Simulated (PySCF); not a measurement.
**C7H8O2RuSi (RuCp(CO)2(SiH3)): density, localisation and related maps**

Input file:

```
{"job": {"kind": "uv", "xc": "PBE0", "basis": "def2-SVPD", "ip": false, "nstates": 10}, "charge": 0, "multiplicity": 1}
Ru     0.143094     0.367748    -0.384244
C     -0.948822     0.428724     1.580432
C      0.042512     1.465613     1.597024
C      1.316719     0.855784     1.493655
C      1.125275    -0.563477     1.412360
C     -0.273388    -0.821493     1.486982
H     -2.025422     0.568749     1.660749
H     -0.153379     2.533629     1.676739
H      2.275567     1.372103     1.480752
H      1.910390    -1.314340     1.344026
H     -0.744257    -1.803709     1.480035
C      1.475167     0.318137    -1.673790
O      2.316890     0.287779    -2.454320
C     -0.904797     1.442620    -1.472149
O     -1.564288     2.119760    -2.124358
Si    -0.833367    -1.472266    -1.559749
H     -2.247401    -1.719627    -1.113749
H     -0.086526    -2.749613    -1.294557
H     -0.886736    -1.322662    -3.051248
```

Launched as:

```sh
OMP_NUM_THREADS=1 python probes_run.py task.json out
```

Geometry: PBE0-D3(BJ)/def2-SVP; core potentials replace the inner electrons of Ru.

Computed with PBE0/def2-SVPD, SCF density, gas phase, scalar-relativistic core potentials on the heavy atoms (PySCF).

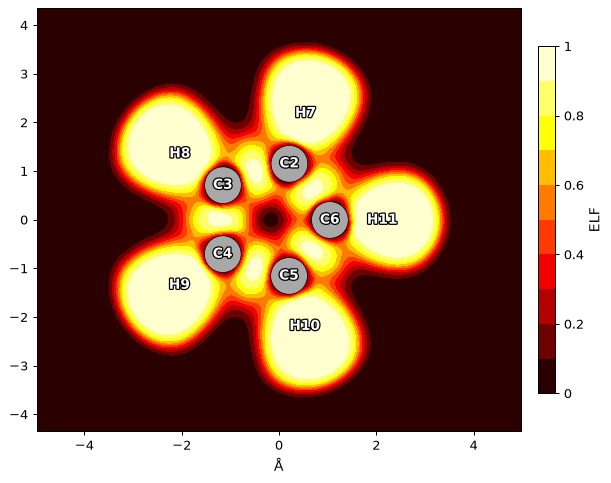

Figure 1. ELF on the plane of atoms C3, C4 and H9. Grey discs cover the atomic cores.

Question: Describe what can be read from this map.

Answer:
- The section cuts through C and H sites.
- C–C (1.42 Å): the ELF peaks at about 0.95 between the atoms, as expected for a covalent bond.
- C–H (1.09 Å): the ELF climbs to about 1 towards the hydrogen, as it does in any bond to H: an ordinary covalent bond to hydrogen.

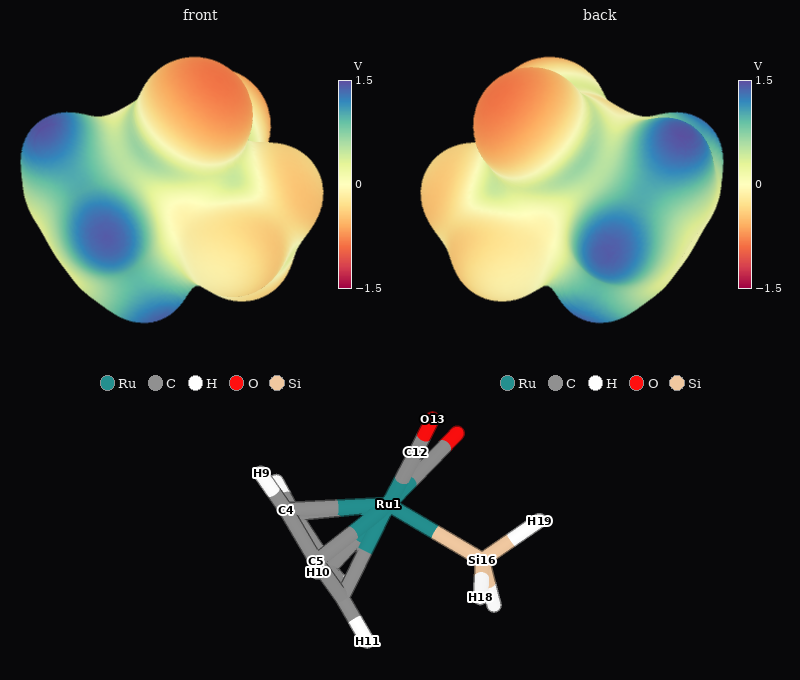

Figure 2. The electrostatic potential painted on the density surface at 0.002 e/bohr³, seen from the front and from behind; the colour scale runs from red (negative) to blue (positive). The bare structure is drawn below in the same view.

Question: Describe the electrostatic potential map.

Answer: The most negative region (about −0.8 V, or −18 kcal/mol for a unit charge) lies over O13 and O15, the most positive (about +1.4 V, or +32 kcal/mol for a unit charge) over H7, H8, H9 and H10.

Question: What dipole moment does the calculation give?

Answer: Its dipole moment is 4.30 D.

Timing: the TDDFT PBE0/def2-SVPD run behind this (19 atoms in its input) needed 2.5 min of wall time on one thread of Arm Neoverse V2, with a peak memory of 1.5 GiB. The host was shared, so the time is rough.
